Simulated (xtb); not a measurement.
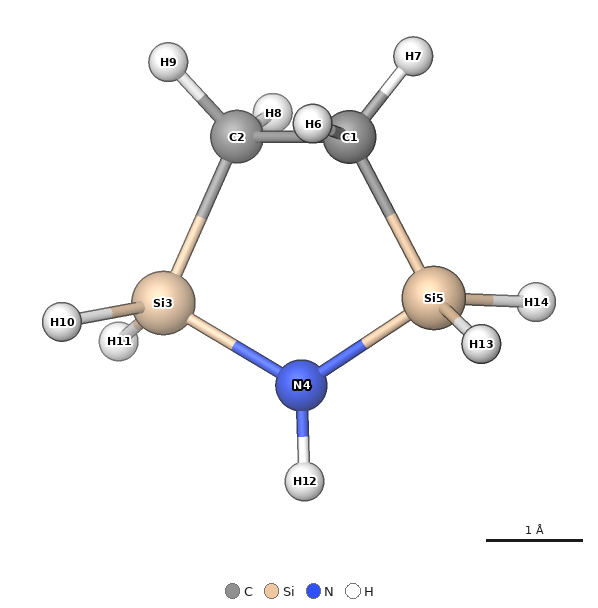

**Figure 1.** The structure (ball-and-stick view, seen at a tilt; atoms are numbered from 1 in the order of the input). Bond lengths as drawn: C–C 1.53 Å, C–H 1.09 Å, C–Si 1.90 Å, H–N 1.00 Å, H–Si 1.47 Å and N–Si 1.73 Å.

C2H9NSi2: frequency calculation (part 1 of 2)

The run: frequency calculation of C2H9NSi2. Method and program: GFN2-xTB (xtb 6.7.1).

The geometry was optimised with GFN2-xTB.

## Input file (mol.xyz)
```
14

C     -0.635136     1.183256     0.157154
C     -0.362565     0.185692     1.289238
Si     0.995238    -1.022632     0.732620
N      0.665865    -0.914096    -0.965585
Si    -0.459042     0.286945    -1.509916
H      0.103424     1.985482     0.206074
H     -1.609784     1.655313     0.287727
H     -1.274896    -0.378071     1.492277
H     -0.114844     0.711075     2.212518
H      2.353553    -0.558321     1.045038
H      0.798004    -2.393477     1.213977
H      1.115787    -1.531355    -1.617853
H      0.134125     1.114978    -2.564590
H     -1.709728    -0.324790    -1.978679
```

## File .CHRG
```
0
```

## File .UHF
```
0
```

## File xcontrol
```
$hess
   sccacc=10
$end
```

Launch command:
```bash
xtb mol.xyz --hess --gfn2 -I xcontrol -P 1 | tee mol.out
```

## What the program printed
```
* xtb version 6.7.1
   ID    Z sym.   atoms
    1    6 C      1, 2
    2   14 Si     3, 5
    3    7 N      4
    4    1 H      6-14

           -------------------------------------------------
          |                Calculation Setup                |
           -------------------------------------------------

          program call               : xtb mol.xyz --hess --gfn2 -I xcontrol -P 1
          coordinate file            : mol.xyz
          omp threads                :                     1

molecular fragmentation (1/2 indicates fragments):
11111111112112
# atoms in fragment 1/2:    12     2
 fragment masses (1/2) :      101.25        2.02
CMA distance (Bohr)    :   2.591
constraining FC (au)   :  0.0500

           -------------------------------------------------
          |                 G F N 2 - x T B                 |
           -------------------------------------------------

      * Hamiltonian:
        H0-scaling (s, p, d)           1.850000    2.230000    2.230000
        zeta-weighting                 0.500000
      * Dispersion:
        s8                             2.700000
        a1                             0.520000
        a2                             5.000000
        s9                             5.000000
      * Repulsion:
        kExp                           1.500000    1.000000
        rExp                           1.000000
      * Coulomb:
        alpha                          2.000000
        third order                    shell-resolved
        anisotropic                    true
        a3                             3.000000
        a5                             4.000000
        cn-shift                       1.200000
        cn-exp                         4.000000
        max-rad                        5.000000

          ...................................................
          :                      SETUP                      :
          :.................................................:
          :  # basis functions                  41          :
          :  # atomic orbitals                  39          :
          :  # shells                           21          :
          :  # electrons                        30          :
          :  max. iterations                   250          :
          :  Hamiltonian                  GFN2-xTB          :
          :  restarted?                      false          :
          :  GBSA solvation                  false          :
          :  PC potential                    false          :
          :  electronic temp.          300.0000000     K    :
          :  accuracy                    1.0000000          :
          :  -> integral cutoff          0.2500000E+02      :
          :  -> integral neglect         0.1000000E-07      :
          :  -> SCF convergence          0.1000000E-05 Eh   :
          :  -> wf. convergence          0.1000000E-03 e    :
          :  Broyden damping             0.4000000          :
          :  net charge                          0          :
          :  unpaired electrons                  0          :
          ...................................................

 iter      E             dE          RMSdq      gap      omega  full diag
   1    -15.3621941 -0.153622E+02  0.574E+00    5.39       0.0  T
   2    -15.4681695 -0.105975E+00  0.294E+00    4.77       1.0  T
   3    -15.4700024 -0.183292E-02  0.237E+00    5.16       1.0  T
   4    -15.4739273 -0.392488E-02  0.903E-01    4.92       1.0  T
   5    -15.4743115 -0.384169E-03  0.409E-01    5.03       1.0  T
   6    -15.4746152 -0.303753E-03  0.932E-02    4.98       1.0  T
   7    -15.4746219 -0.670242E-05  0.369E-02    4.99       1.0  T
   8    -15.4746227 -0.807651E-06  0.140E-02    4.99       1.9  T
   9    -15.4746231 -0.388967E-06  0.482E-03    4.99       5.5  T
  10    -15.4746232 -0.510074E-07  0.189E-03    4.99      14.1  T
  11    -15.4746232 -0.195223E-07  0.594E-04    4.99      45.0  T
  12    -15.4746232 -0.202100E-09  0.100E-04    4.99     266.5  T

   *** convergence criteria satisfied after 12 iterations ***

         #    Occupation            Energy/Eh            Energy/eV
      -------------------------------------------------------------
         1        2.0000           -0.7445063             -20.2590
       ...           ...                  ...                  ...
         9        2.0000           -0.4357084             -11.8562
        10        2.0000           -0.4314725             -11.7410
        11        2.0000           -0.4248956             -11.5620
        12        2.0000           -0.4164194             -11.3313
        13        2.0000           -0.3946621             -10.7393
        14        2.0000           -0.3775096             -10.2726
        15        2.0000           -0.3695200             -10.0552 (HOMO)
        16                         -0.1861564              -5.0656 (LUMO)
        17                         -0.1626304              -4.4254
        18                         -0.1534360              -4.1752
        19                         -0.1507980              -4.1034
        20                         -0.1458578              -3.9690
       ...                                ...                  ...
        39                          0.8318904              22.6369
      -------------------------------------------------------------
                  HL-Gap            0.1833636 Eh            4.9896 eV
             Fermi-level           -0.2778382 Eh           -7.5604 eV

 SCC (total)                   0 d,  0 h,  0 min,  0.010 sec
 SCC setup                      ...        0 min,  0.000 sec (  0.956%)
 Dispersion                     ...        0 min,  0.000 sec (  0.618%)
 classical contributions        ...        0 min,  0.000 sec (  0.209%)
 integral evaluation            ...        0 min,  0.001 sec ( 14.386%)
 iterations                     ...        0 min,  0.006 sec ( 53.719%)
 molecular gradient             ...        0 min,  0.003 sec ( 29.173%)
 printout                       ...        0 min,  0.000 sec (  0.832%)

         :::::::::::::::::::::::::::::::::::::::::::::::::::::
         ::                     SUMMARY                     ::
         :::::::::::::::::::::::::::::::::::::::::::::::::::::
         :: total energy             -15.286213005006 Eh    ::
         :: gradient norm              0.000030105080 Eh/a0 ::
         :: HOMO-LUMO gap              4.989577740707 eV    ::
         ::.................................................::
         :: SCC energy               -15.474603768563 Eh    ::
         :: -> isotropic ES            0.040066841696 Eh    ::
         :: -> anisotropic ES          0.007418860002 Eh    ::
         :: -> anisotropic XC          0.004111606476 Eh    ::
         :: -> dispersion             -0.010383134495 Eh    ::
         :: repulsion energy           0.188390763557 Eh    ::
         :: add. restraining           0.000000000000 Eh    ::
         :: total charge              -0.000000000000 e     ::
         :::::::::::::::::::::::::::::::::::::::::::::::::::::

           -------------------------------------------------
          |                Numerical Hessian                |
           -------------------------------------------------
step length          :   0.00500
SCC accuracy         :  10.00000
Hessian scale factor :   1.00000
frozen atoms in %    :   0.00000    0
RMS gradient         :   0.00003
estimated CPU  time      0.01 min

writing file <hessian>.

 projected vibrational frequencies (cm⁻¹)
eigval :       -0.00     0.00     0.00     0.00     0.00     0.00
eigval :       96.79   154.07   352.91   376.04   398.04   478.30
eigval :      501.14   534.15   539.28   642.91   649.82   693.24
eigval :      706.03   781.60   802.61   812.12   819.78   843.52
eigval :      927.78  1052.44  1073.04  1146.13  1149.48  1277.43
eigval :     1291.64  1489.69  1502.63  2202.55  2211.93  2235.34
eigval :     2239.22  2954.50  2967.92  2974.36  2982.20  3505.73
           -------------------------------------------------
          |                Property Printout                |
           -------------------------------------------------

    * Orbital Energies and Occupations

         #    Occupation            Energy/Eh            Energy/eV
      -------------------------------------------------------------
         1        2.0000           -0.7445058             -20.2590
       ...           ...                  ...                  ...
         3        2.0000           -0.5785168             -15.7422
         4        2.0000           -0.5454913             -14.8436
         5        2.0000           -0.5309429             -14.4477
         6        2.0000           -0.4801211             -13.0648
         7        2.0000           -0.4770682             -12.9817
         8        2.0000           -0.4493885             -12.2285
         9        2.0000           -0.4357083             -11.8562
        10        2.0000           -0.4314722             -11.7410
        11        2.0000           -0.4248956             -11.5620
        12        2.0000           -0.4164192             -11.3313
        13        2.0000           -0.3946620             -10.7393
        14        2.0000           -0.3775096             -10.2726
        15        2.0000           -0.3695201             -10.0552 (HOMO)
        16                         -0.1861556              -5.0656 (LUMO)
        17                         -0.1626298              -4.4254
        18                         -0.1534353              -4.1752
        19                         -0.1507973              -4.1034
        20                         -0.1458571              -3.9690
        21                         -0.1137384              -3.0950
        22                         -0.0623047              -1.6954
        23                         -0.0222482              -0.6054
        24                          0.0094552               0.2573
        25                          0.0183076               0.4982
        26                          0.1005151               2.7352
       ...                                ...                  ...
        39                          0.8318910              22.6369
      -------------------------------------------------------------
                  HL-Gap            0.1833645 Eh            4.9896 eV
             Fermi-level           -0.2778378 Eh           -7.5604 eV

     #   Z          covCN         q      C6AA      α(0)
     1   6 C        3.726    -0.155    23.609     6.937
     2   6 C        3.726    -0.155    23.609     6.937
     3  14 Si       3.772     0.491    97.128    18.859
     4   7 N        2.500    -0.436    31.450     8.328
     5  14 Si       3.772     0.491    97.128    18.859
     6   1 H        0.924     0.010     2.886     2.657
     7   1 H        0.924     0.004     2.988     2.703
     8   1 H        0.924     0.010     2.886     2.656
     9   1 H        0.924     0.004     2.988     2.703
    10   1 H        0.917    -0.094     5.375     3.626
    11   1 H        0.918    -0.104     5.689     3.731
    12   1 H        0.861     0.131     1.538     1.943
    13   1 H        0.918    -0.104     5.689     3.731
    14   1 H        0.917    -0.094     5.375     3.626

 Mol. C6AA /au·bohr⁶  :       2715.699434
 Mol. C8AA /au·bohr⁸  :      92077.893577
 Mol. α(0) /au        :         87.296730

Wiberg/Mayer (AO) data.
largest (>0.10) Wiberg bond orders for each atom
```

The xtb run behind this (14 atoms in its input) needed 0.6 s of wall time on one thread of Intel Xeon at 2.7 GHz. The host was shared, so the time is rough.
